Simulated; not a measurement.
# Single-point calculation of Ge₃Se₂

- system: Ge₃Se₂ (R-3c, 10 atoms in the cell)
- method: DFT PBE, scalar-relativistic, plane waves, PAW, no spin polarisation

The structure was made by swapping elements on the sites of another compound; it need not be a known phase. It belongs to a series of runs on one base structure; here: anti-corundum type (R-3c, No. 167). Figures and captions count atoms from 1; the log counts them from 0 in places.

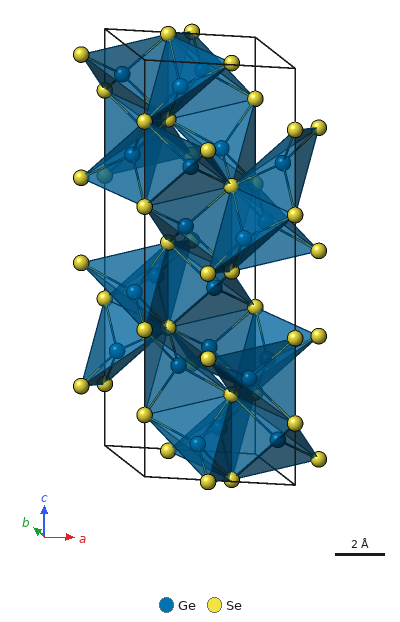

*The structure (polyhedral view of the cell 3 times as large as that of the calculation, set on its symmetry axes, seen slightly off an axis; polyhedra are completed across the faces of the cell).*

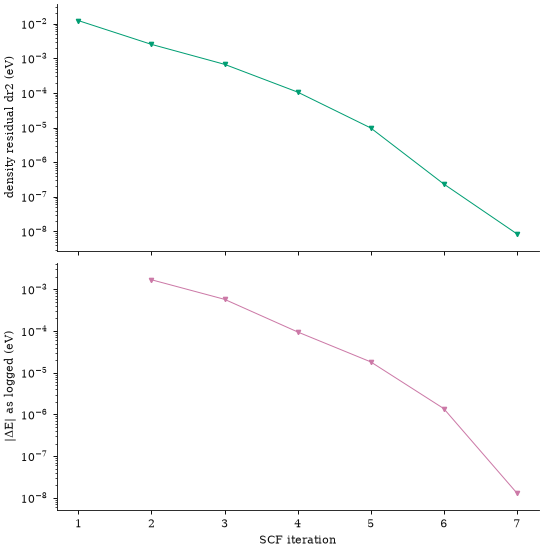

*Convergence of the self-consistent field: density residual dr2 and size of the energy change against the SCF iteration.*

The residual falls at every step.

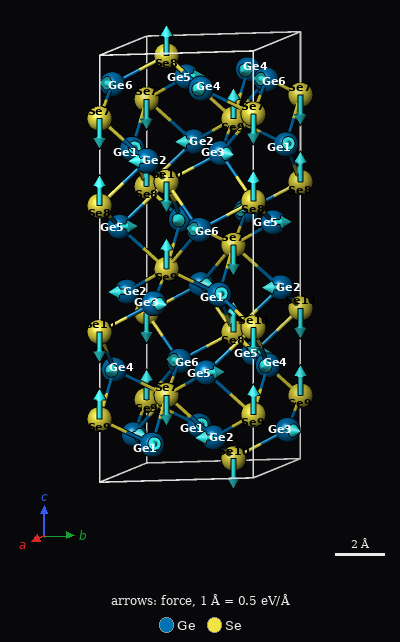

*Forces on the atoms as teal arrows (ball-and-stick view of the cell 3 times as large as that of the calculation, set on its symmetry axes, seen slightly off an axis; atoms are numbered from 1 in the order of the input).*

The largest act on all 4 Se atoms (0.66 eV/Å); all 6 Ge atoms (0.42 eV/Å). The geometry is not a stationary point of this energy.

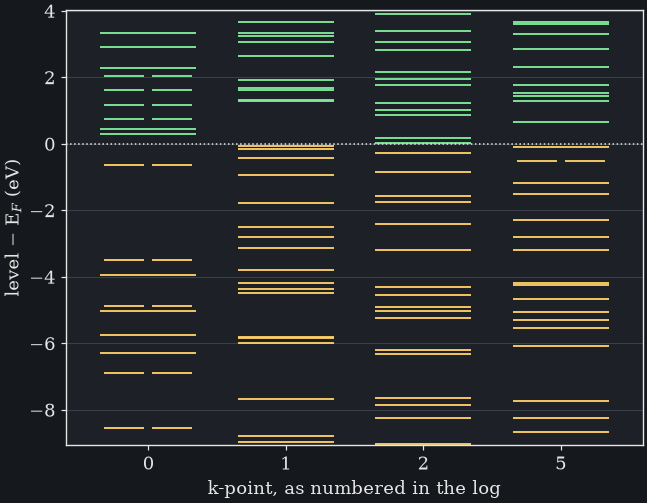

*Kohn–Sham levels near the Fermi level (dotted) at the few k-points that the log prints; levels within 0.02 eV of each other stand side by side.*

The system is metallic on the full mesh.

These pictures come from the run below.

The input:
```yaml
crystal:
  lattice:
    - [3.2415564325, 1.8715134788, 5.9001194936]
    - [-3.2415564325, 1.8715134788, 5.9001194936]
    - [0.0, -3.7430269578, 5.9001194936]
  atoms:
    - { symbol: Ge, position: [0.05625, 0.44375, 0.75] }
    - { symbol: Ge, position: [0.75, 0.05625, 0.44375] }
    - { symbol: Ge, position: [0.44375, 0.75, 0.05625] }
    - { symbol: Ge, position: [0.94375, 0.55625, 0.25] }
    - { symbol: Ge, position: [0.25, 0.94375, 0.55625] }
    - { symbol: Ge, position: [0.55625, 0.25, 0.94375] }
    - { symbol: Se, position: [0.85218, 0.85218, 0.85218] }
    - { symbol: Se, position: [0.64782, 0.64782, 0.64782] }
    - { symbol: Se, position: [0.14782, 0.14782, 0.14782] }
    - { symbol: Se, position: [0.35218, 0.35218, 0.35218] }
basis:
  ecutwfc: 420
kpoints:
  mp_grid: { grid: [3, 3, 3] }
hamiltonian:
  xc: pbe
scf:
  occupations: { method: gaussian, width: 0.1 }
  lower_state_search: "off"
output:
  forces: true
  stress: true
  eigenvalues: true
```

Launch command:
```bash
dft run input.yaml --threads 1 --pin off --max-ram 2560MiB --backend cpu --events-out ev --progress --plain --runs-dir out
```

Output:
```
Engine: dft, x86_64-unknown-linux-gnu
Pseudopotentials: kind: paw
Pseudopotential: Ge, paw, valence charge 14, recommended cutoff 420 eV (normal), Ge.paw
Pseudopotential: Se, paw, valence charge 16, recommended cutoff 420 eV (normal), Se.paw
Functional definition: PBE
  parameter kappa = 0.804
  parameter beta = 0.06672455060314922
  exchange = pbe_x(kappa = kappa, mu = beta*pi^2/3)
  correlation = pbe_c(beta = beta)
Crystal: 10 atoms, lattice volume = 214.763 Å³
Basis set: ecut = 420 eV, 4189 PW (Γ), exchange–correlation on 96×96×96 points (8 copies of the dense FFT grid, shifted against one another)
Bands: 89, of which v1, the nominal top of the filled ones, is band 74 counted from 1 (73 counted from 0)
Symmetry: 12 space group operations
Space group: R-3c (ITA 167), of the structure as read, at distance tolerance 6.0e-5 Å
k-points: 6 of 27
Non-local potential: Ge, projectors of the file, l = 0: 2, l = 1: 2, l = 2: 3, l = 3: 1
Non-local potential: Se, projectors of the file, l = 0: 2, l = 1: 2, l = 2: 3, l = 3: 1
PAW form: soft (Blöchl's): semilocal exchange-correlation on the pseudo side does not see the compensation charge
PAW one-centre angular grid: Ge, 590 points (default); XC on 64 Gauss nodes
PAW one-centre angular grid: Se, 590 points (default); XC on 64 Gauss nodes
Initial density: superposition of atomic densities (neutral atoms: chi_scale 0, normalization atom), corrected by the library's trained network
Initial wavefunctions: pseudopotential atomic-orbital guess
Functional: x = pbe(κ = 0.804, μ = 0.2195149727645171), c = pbe(β = 0.06672455060314922)
SCF iter   1: F=—  HF=-47641.321710 eV  |F-HF|=—  |Δ(HF+E_count)|=         —  Δρ=2.74e-3  dr2=1.23e-2  ethr=1.77e-3  ⟨swp⟩=5.0  Hψ=1822  notcnv=0  defer=5
preconditioner: auto → LDOS  [metal: Δε(μ)=0.068 eV  Ē_g=19.587 eV  σ=0.100 eV  W_gap=0.35  n_scr=58 (ndim 8)  ℏωp=26.3 eV  f_vac=0.020  D(μ)=8.48/eV (n_scr^D=64)  β→1.0]
SCF iter   2: F=—  HF=-47641.320016 eV  |F-HF|=—  |Δ(HF+E_count)|=   1.69e-3  Δρ=8.03e-4  dr2=2.53e-3  ethr=8.28e-6  ⟨swp⟩=2.0  Hψ=1019  notcnv=0  defer=10
SCF iter   3: F=—  HF=-47641.319443 eV  |F-HF|=—  |Δ(HF+E_count)|=   5.74e-4  Δρ=4.62e-4  dr2=6.72e-4  ethr=1.71e-6  ⟨swp⟩=2.0  Hψ=934  notcnv=0  defer=10
SCF iter   4: F=—  HF=-47641.319348 eV  |F-HF|=—  |Δ(HF+E_count)|=   9.49e-5  Δρ=1.96e-4  dr2=1.06e-4  ethr=4.54e-7  ⟨swp⟩=2.0  Hψ=609  notcnv=0  defer=10
SCF iter   5: F=—  HF=-47641.319330 eV  |F-HF|=—  |Δ(HF+E_count)|=   1.82e-5  Δρ=5.77e-5  dr2=9.77e-6  ethr=7.14e-8  ⟨swp⟩=3.0  Hψ=952  notcnv=0  defer=10
SCF iter   6: F=—  HF=-47641.319331 eV  |F-HF|=—  |Δ(HF+E_count)|=   1.38e-6  Δρ=8.03e-6  dr2=2.35e-7  ethr=6.60e-9  ⟨swp⟩=2.0  Hψ=882  notcnv=0  defer=10
SCF iter   7: F=-47641.319331 eV  HF=-47641.319331 eV  |F-HF|=7.21e-9  |Δ(HF+E_count)|=   1.31e-8  Δρ=1.75e-6  dr2=8.55e-9  ethr=6.76e-11  ⟨swp⟩=9.0  Hψ=2504  notcnv=0
SCF 1 converged in 7 iterations: F = -47641.319331 eV  dr2 = 8.55e-9
  greatest PAW one-centre occupation: 1.000 electrons in one spin orbital (limit 2), on the Se atom at site 8 (counted from 0), in its partial waves of l = 2
SCF converged after 7 iterations
Free energy (F): -47641.319331 eV
Harris-Foulkes:  -47641.319331 eV  (|F-HF|=7.21e-9)
Internal energy: -47641.277040 eV  (E = F + TS)
E sigma→0 (E₀):  -47641.298185 eV
Entropy (-TS):   -0.042291 eV (-4.229 meV/atom)
Fermi energy:    10.192307 eV
--- Per-component energies (eV) ---
  E_band       = -2270.268046
  E_kinetic    = 1146.354119
  E_local      = -23706.286747  (includes V_loc(G=0)·N_el)
  E_nonlocal   = 110.571959
  E_hartree    = 10960.684905
  E_xc         = -875.501442
  E_vxc        = -786.260227  (∫ρ·V_xc dr)
  E_paw        = -19739.457280  (= ΣΔE_a)
  E_vpaw       = -956.016440  (= ΣTr[D̂ρ^β])
  E_aug_tail   = -0.000477  (compensation charges beyond the density's cutoff)
  E_ewald      = -15537.642077
  E_smearing   = -0.042291  (= −TS)
  E_closure    = 0.000000  (closes the sum)
  Σ components = -47641.319331   (vs F -47641.319331, Δ=0.00e0)
--- Forces (eV/Å), atoms counted from 1 ---
  atom   1  Ge    -0.42147364     0.00000000    -0.00000000
  atom   2  Ge     0.21073682    -0.36500688    -0.00000000
  atom   3  Ge     0.21073682     0.36500688     0.00000000
  atom   4  Ge     0.42147364     0.00000000     0.00000000
  atom   5  Ge    -0.21073682     0.36500688     0.00000000
  atom   6  Ge    -0.21073682    -0.36500688    -0.00000000
  atom   7  Se     0.00000000     0.00000000    -0.65962701
  atom   8  Se     0.00000000    -0.00000000     0.65962701
  atom   9  Se    -0.00000000    -0.00000000     0.65962701
  atom  10  Se     0.00000000     0.00000000    -0.65962701
  max |Σ_I F_I| component: 2.22e-16 eV/Å
--- Stress (GPa, compression-positive) ---
       13.170529       0.000000       0.000000
       -0.000000      13.170529       0.000000
        0.000000       0.000000       9.366623
  P = ⅓ Tr σ = 11.9026 GPa (119.026 kbar)
--- Band table (eV; the first three rows and the last of 6) ---
  k-point 0: bands = ["-38.7878", "-38.7878", "-38.7878", "-38.7878", "-38.7877", "-38.7877", "-38.7876", "-38.7876", "-38.7837", "-38.7835", "-38.7831", "-38.7831", "-38.7831", "-38.7830", "-38.7830", "-38.7830", "-38.7830", "-38.7829", "-38.7829", "-38.7829", "-14.8744", "-14.8554", "-14.8554", "-14.8536", "-14.8536", "-14.8507", "-14.8497", "-14.8450", "-14.8435", "-14.8435", "-14.8324", "-14.8324", "-14.8135", "-14.8070", "-14.8063", "-14.8063", "-14.8009", "-14.8009", "-14.8000", "-14.7975", "-14.7975", "-14.7970", "-14.7964", "-14.7964", "-14.7907", "-14.7866", "-14.7866", "-14.7838", "-14.7810", "-14.7810", "-5.8943", "-4.5258", "-4.3371", "-3.8615", "0.2474", "0.6445", "0.6445", "1.6472", "1.6472", "3.3046", "3.3046", "3.9046", "4.4421", "5.1521", "5.3198", "5.3198", "6.2358", "6.6947", "6.6947", "9.5426", "9.5426", "10.4929", "10.6443", "10.9246", "10.9246", "11.3670", "11.3670", "11.7933", "11.7933", "12.2354", "12.2354", "12.4725", "13.1033", "13.5342", "14.3492", "14.3492", "14.7631", "15.2255", "15.6127"]
  k-point 1: bands = ["-38.7879", "-38.7879", "-38.7878", "-38.7878", "-38.7877", "-38.7876", "-38.7876", "-38.7876", "-38.7837", "-38.7836", "-38.7831", "-38.7831", "-38.7831", "-38.7831", "-38.7830", "-38.7830", "-38.7829", "-38.7829", "-38.7829", "-38.7829", "-14.8700", "-14.8596", "-14.8570", "-14.8566", "-14.8520", "-14.8513", "-14.8493", "-14.8481", "-14.8416", "-14.8398", "-14.8347", "-14.8342", "-14.8105", "-14.8072", "-14.8069", "-14.8055", "-14.8031", "-14.8010", "-14.7998", "-14.7992", "-14.7976", "-14.7975", "-14.7949", "-14.7936", "-14.7891", "-14.7872", "-14.7857", "-14.7834", "-14.7816", "-14.7808", "-5.5438", "-4.7647", "-4.4526", "-4.1444", "0.4908", "0.7772", "1.0491", "1.2318", "1.3876", "2.5059", "4.1977", "4.3493", "4.3789", "5.6973", "5.8228", "6.0014", "6.4004", "7.0489", "7.3930", "7.6883", "8.4047", "9.2427", "9.7606", "10.0292", "10.1342", "11.4703", "11.4978", "11.8224", "11.8651", "12.0975", "12.8215", "13.2616", "13.4237", "13.5333", "13.8407", "14.3999", "14.6251", "14.8927", "15.3556"]
  k-point 2: bands = ["-38.7879", "-38.7879", "-38.7879", "-38.7878", "-38.7876", "-38.7876", "-38.7876", "-38.7876", "-38.7837", "-38.7836", "-38.7831", "-38.7831", "-38.7831", "-38.7831", "-38.7830", "-38.7830", "-38.7830", "-38.7829", "-38.7829", "-38.7829", "-14.8695", "-14.8587", "-14.8585", "-14.8561", "-14.8551", "-14.8516", "-14.8488", "-14.8451", "-14.8427", "-14.8381", "-14.8346", "-14.8346", "-14.8099", "-14.8075", "-14.8067", "-14.8053", "-14.8034", "-14.8024", "-14.8000", "-14.7995", "-14.7981", "-14.7970", "-14.7951", "-14.7939", "-14.7889", "-14.7863", "-14.7853", "-14.7837", "-14.7815", "-14.7810", "-5.4754", "-4.6506", "-4.5594", "-4.2823", "0.1672", "0.2955", "1.1563", "1.9410", "2.3385", "2.5480", "3.8660", "3.9910", "4.9407", "5.1586", "5.2896", "5.6392", "5.8778", "6.9943", "7.7657", "8.4298", "8.6165", "9.3431", "9.9133", "10.2044", "10.3500", "11.0465", "11.2132", "11.4124", "11.9599", "12.1465", "12.3503", "13.0217", "13.2435", "13.5825", "14.1000", "14.4961", "14.9714", "15.1304", "15.3564"]
  k-point 5: bands = ["-38.7879", "-38.7879", "-38.7879", "-38.7878", "-38.7877", "-38.7876", "-38.7876", "-38.7876", "-38.7836", "-38.7836", "-38.7831", "-38.7831", "-38.7831", "-38.7831", "-38.7830", "-38.7830", "-38.7829", "-38.7829", "-38.7829", "-38.7829", "-14.8655", "-14.8640", "-14.8598", "-14.8554", "-14.8551", "-14.8524", "-14.8464", "-14.8458", "-14.8402", "-14.8373", "-14.8363", "-14.8350", "-14.8085", "-14.8074", "-14.8059", "-14.8057", "-14.8054", "-14.8018", "-14.8006", "-14.7990", "-14.7980", "-14.7978", "-14.7955", "-14.7950", "-14.7874", "-14.7867", "-14.7843", "-14.7830", "-14.7820", "-14.7817", "-5.1752", "-5.0634", "-4.4968", "-4.3135", "0.2632", "0.9058", "0.9314", "1.5137", "1.9420", "2.4573", "4.1080", "4.6587", "4.9042", "5.1194", "5.5286", "5.9469", "6.0115", "6.9899", "7.3897", "7.8905", "8.6934", "8.9966", "9.6626", "9.6654", "10.0795", "10.8575", "11.4805", "11.6262", "11.7195", "11.9616", "12.4874", "13.0471", "13.4769", "13.8011", "13.8406", "14.5702", "14.8969", "15.2239", "15.3730"]
```

Results in brief:

| quantity | value |
| --- | --- |
| outcome | converged |
| space group (tolerance 0.01 Å) | R-3c (167) |
| electrons treated | 148 |
| free energy | −47641.3193 eV |
| Fermi energy | 10.192 eV |
| gap on the k-point mesh | none (metallic) |
| pressure | 11.90 GPa |
| largest force (length of the vector) | 0.660 eV/Å |
| hardware | 1 thread of Intel Xeon (Sapphire Rapids), 176 GiB of memory available, shared host |
| wall time | 7.5 s |
| peak memory | 0.54 GiB |

Remarks:

The cell is under a pressure of 11.9 GPa at this level, so it is not at its equilibrium volume.
